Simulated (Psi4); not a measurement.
# CIF2 (SMILES F[C](F)I): UPBE0/def2-SV(P) (core potential, sweep point 1)

Aim: the vertical ionisation energy of CIF2 at UPBE0/def2-SV(P) (core potential, sweep point 1), from 2 runs. 

The results are computed with Psi4 1.11.

### 1 The system as given

CIF2 has 4 atoms, charge 0, and is taken as a doublet. SMILES: `F[C](F)I`. The shape is that of a PBE0-D4/def2-TZVP optimisation.

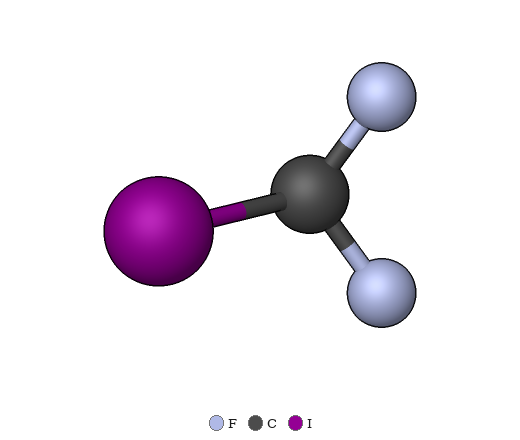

The structure, seen from a chosen angle (fluorine light blue, carbon dark grey, iodine purple).

### 2 A single-point energy at UPBE0/def2-SV(P) (core potential, sweep point 1)

cf2i.inp reads:

```
memory 1600 MB

molecule {
  0 2
  F      1.211500     0.084400     0.645900
  C     -0.052600    -0.099200     0.339800
  F     -0.252800    -1.355400     0.012400
  I     -0.850600     1.309900    -1.018500
  units angstrom
  symmetry c1
}

set basis def2-SV(P)
set reference uks
set puream true
set scf_type pk
set dft_radial_points 99
set dft_spherical_points 590
set maxiter 150

energy('pbe0')
```

Launch:

```sh
psi4 -n 1 cf2i.inp cf2i.out
```

cf2i.out:

```text
[...]
    !!!  WARNING: ECP capability is in beta. Please check occupations closely.  !!!
[...]
  Running in c1 symmetry.
[...]
  Nuclear repulsion =  182.572059995854886
[...]
  Multiplicity = 2
[...]
  Nalpha       = 25
  Nbeta        = 24
[...]
    Number of basis functions: 68
[...]
   @UKS iter   1:  -534.84326779942205   -2.77277e+00   7.67582e-03 ADIIS/DIIS
[...]
   @UKS iter  11:  -535.01196325832086   -2.34273e-08   7.88167e-07 DIIS
[...]
   @S^2 Observed:                7.543547536E-01
[...]
    Orbital Energies [Eh]
    ---------------------
    Alpha Occupied:
       1A    -24.836718     2A    -24.836710     3A    -10.447456
       4A     -6.922824     5A     -4.941395     6A     -4.925459
       7A     -4.924567     8A     -1.968358     9A     -1.963332
      10A     -1.962643    11A     -1.948992    12A     -1.948981
      13A     -1.336418    14A     -1.269847    15A     -0.779977
      16A     -0.696990    17A     -0.619086    18A     -0.579499
      19A     -0.567064    20A     -0.495234    21A     -0.467845
      22A     -0.427371    23A     -0.314986    24A     -0.300215
      25A     -0.251590
    Alpha Virtual:
[...]
  @UKS Final Energy:  -535.01196325832086
   => Energetics <=
    Nuclear Repulsion Energy =            182.5720599958548860
    One-Electron Energy =               -1210.2358373725614911
    Two-Electron Energy =                 529.3627154440035838
    DFT Exchange-Correlation Energy =     -36.7109013256179608
    Empirical Dispersion Energy =           0.0000000000000000
    VV10 Nonlocal Energy =                  0.0000000000000000
    Total Energy =                       -535.0119632583209750
[...]
 Multipole Moments:
 ------------------------------------------------------------------------------------
     Multipole            Electronic (a.u.)      Nuclear  (a.u.)        Total (a.u.)
 ------------------------------------------------------------------------------------
 L = 1.  Multiply by 2.5417464519 to convert [e a0] to [Debye]
 Dipole X            :        -22.9250003           22.8226625           -0.1023378
 Dipole Y            :         34.7564483          -34.6070108            0.1494375
 Dipole Z            :        -26.0093801           25.9061993           -0.1031808
 Magnitude           :                                                    0.2084487
[...]
```

Run time: 6.3 s. Hardware: 1 thread of AMD EPYC 9R45 (Zen 5), shared host; peak memory 0.61 GiB.

### 3 The singlet cation

job.in reads:

```
memory 1600 mb

molecule {
  1 1
  F      1.211500     0.084400     0.645900
  C     -0.052600    -0.099200     0.339800
  F     -0.252800    -1.355400     0.012400
  I     -0.850600     1.309900    -1.018500
  symmetry c1
}

set basis def2-SV(P)
set puream true
set scf_type pk
set dft_radial_points 99
set dft_spherical_points 590

result = energy('pbe0')
print_variables()
```

Launch:

```sh
psi4 job.in job.out -n 1
```

job.out:

```text
[...]
    !!!  WARNING: ECP capability is in beta. Please check occupations closely.  !!!
[...]
  Running in c1 symmetry.
[...]
  Nuclear repulsion =  182.572059995854886
[...]
  Multiplicity = 1
[...]
  Nalpha       = 24
  Nbeta        = 24
[...]
    Number of basis functions: 68
[...]
   @RKS iter   1:  -534.48081492423682   -2.41032e+00   8.27748e-03 DIIS/ADIIS
[...]
   @RKS iter  10:  -534.67097278995766   -3.97810e-08   6.97911e-07 DIIS
[...]
    Orbital Energies [Eh]
    ---------------------
    Doubly Occupied:
       1A    -25.116114     2A    -25.116110     3A    -10.772623
       4A     -7.197993     5A     -5.220768     6A     -5.200445
       7A     -5.195223     8A     -2.246618     9A     -2.241803
      10A     -2.237270    11A     -2.220045    12A     -2.219804
      13A     -1.605518    14A     -1.537171    15A     -1.041654
      16A     -0.955331    17A     -0.881716    18A     -0.830195
      19A     -0.828201    20A     -0.746796    21A     -0.727216
      22A     -0.685104    23A     -0.555813    24A     -0.543002
[...]
  @RKS Final Energy:  -534.67097278995766
   => Energetics <=
    Nuclear Repulsion Energy =            182.5720599958548860
    One-Electron Energy =               -1196.9644146585731050
    Two-Electron Energy =                 516.1148731158777991
    DFT Exchange-Correlation Energy =     -36.3934912431173245
    Empirical Dispersion Energy =           0.0000000000000000
    VV10 Nonlocal Energy =                  0.0000000000000000
    Total Energy =                       -534.6709727899576592
[...]
 Multipole Moments:
 ------------------------------------------------------------------------------------
     Multipole            Electronic (a.u.)      Nuclear  (a.u.)        Total (a.u.)
 ------------------------------------------------------------------------------------
 L = 1.  Multiply by 2.5417464519 to convert [e a0] to [Debye]
 Dipole X            :        -22.7475041           22.8226625            0.0751584
 Dipole Y            :         34.3680241          -34.6070108           -0.2389867
 Dipole Z            :        -25.5367758           25.9061993            0.3694235
 Magnitude           :                                                    0.4463599
[...]
```

It took 4.2 s on 1 thread of AMD EPYC 9R45 (Zen 5), shared host; peak memory 0.61 GiB.

### 4 What came out

Level: UPBE0/def2-SV(P) (core potential, sweep point 1).

```
                                          quantity          value
                        doublet CIF2: total energy  -535.01196 Eh
                       doublet CIF2: dipole moment         0.53 D
  doublet CIF2: HOMO energy (highest over α and β)       -6.85 eV
   doublet CIF2: LUMO energy (lowest over α and β)       -2.50 eV
                                doublet CIF2: ⟨S²⟩          0.754
                      singlet cation: total energy  -534.67097 Eh
                       singlet cation: HOMO energy      -14.78 eV
                       singlet cation: LUMO energy      -11.53 eV
                     singlet cation: HOMO–LUMO gap        3.24 eV
vertical ionisation energy (to the singlet cation)       9.279 eV
```

What this shows: The vertical ionisation energy comes to 9.28 eV (214 kcal/mol). Only the singlet of the ionised species was computed; a triplet could lie lower.
